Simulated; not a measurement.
# Cs2Mo2PbO8: the cost of one run

Method: DFT PBE, scalar-relativistic, plane waves, PAW.

### Step 1. The structure to begin with

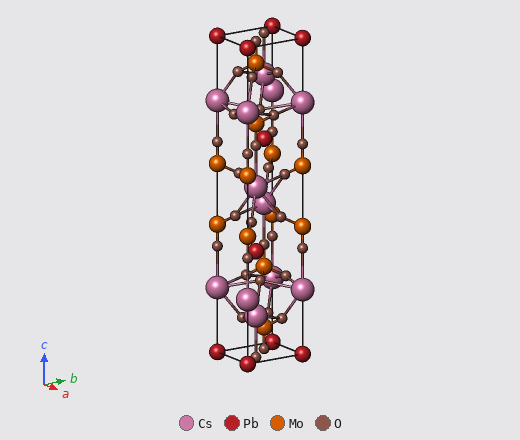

The starting structure, seen slightly off an axis (caesium pink, lead red, molybdenum orange, oxygen brown). Atoms on the faces are drawn again on the opposite ones. The cell drawn here is the conventional one.

As a file:

```cif
data_structure
_symmetry_space_group_name_H-M 'P 1'
_symmetry_Int_Tables_number 1
_cell_length_a 8.4573
_cell_length_b 8.4573
_cell_length_c 8.4573
_cell_angle_alpha 43.097
_cell_angle_beta 43.097
_cell_angle_gamma 43.097
_cell_volume 256.01
loop_
_atom_site_label
_atom_site_type_symbol
_atom_site_fract_x
_atom_site_fract_y
_atom_site_fract_z
_atom_site_occupancy
Cs1 Cs 0.79600 0.79600 0.79600 1
Cs2 Cs 0.20400 0.20400 0.20400 1
Pb1 Pb 0.00000 0.00000 0.00000 1
Mo1 Mo 0.59600 0.59600 0.59600 1
Mo2 Mo 0.40400 0.40400 0.40400 1
O1 O 0.66500 0.66500 0.66500 1
O2 O 0.33500 0.33500 0.33500 1
O3 O 0.25200 0.71700 0.71700 1
O4 O 0.71700 0.71700 0.25200 1
O5 O 0.71700 0.25200 0.71700 1
O6 O 0.74800 0.28300 0.28300 1
O7 O 0.28300 0.74800 0.28300 1
O8 O 0.28300 0.28300 0.74800 1
```

(A quick probe on a coarse mesh, which set the mesh and smearing, is not shown.)

### Step 3. A loose first relaxation

File input.yaml:

```yaml
crystal:
  lattice:
    - [3.1063, 1.79342314, 7.659]
    - [-3.1063, 1.79342314, 7.659]
    - [0.0, -3.58684628, 7.659]
  atoms:
    - { symbol: Cs, position: [0.796, 0.796, 0.796] }
    - { symbol: Cs, position: [0.204, 0.204, 0.204] }
    - { symbol: Pb, position: [1.0, 0.0, 0.0] }
    - { symbol: Mo, position: [0.596, 0.596, 0.596] }
    - { symbol: Mo, position: [0.404, 0.404, 0.404] }
    - { symbol: O, position: [0.665, 0.665, 0.665] }
    - { symbol: O, position: [0.335, 0.335, 0.335] }
    - { symbol: O, position: [0.252, 0.717, 0.717] }
    - { symbol: O, position: [0.717, 0.717, 0.252] }
    - { symbol: O, position: [0.717, 0.252, 0.717] }
    - { symbol: O, position: [0.748, 0.283, 0.283] }
    - { symbol: O, position: [0.283, 0.748, 0.283] }
    - { symbol: O, position: [0.283, 0.283, 0.748] }
basis:
  ecutwfc: 420
kpoints:
  mp_grid: { grid: [6, 6, 6] }
hamiltonian:
  xc: pbe
scf:
  occupations: { method: gaussian, width: 0.1 }
output:
  forces: true
  stress: true
  eigenvalues: true
relax:
  adjacent_minimum: "off"
  f_tol: 0.05
  max_steps: 80
  cell: { stress_tol: 0.5 }
```

On the command line:

```
$ dft run input.yaml --threads 4 --pin off --max-ram 10240MiB --backend cpu --events-out ev --progress --plain --runs-dir out
```

**Question.** How long does this run take on 4 threads of Intel Xeon 6975P-C (Granite Rapids), shared host, and how much memory does it need?

About 46 s, with a peak of 1.2 GiB.
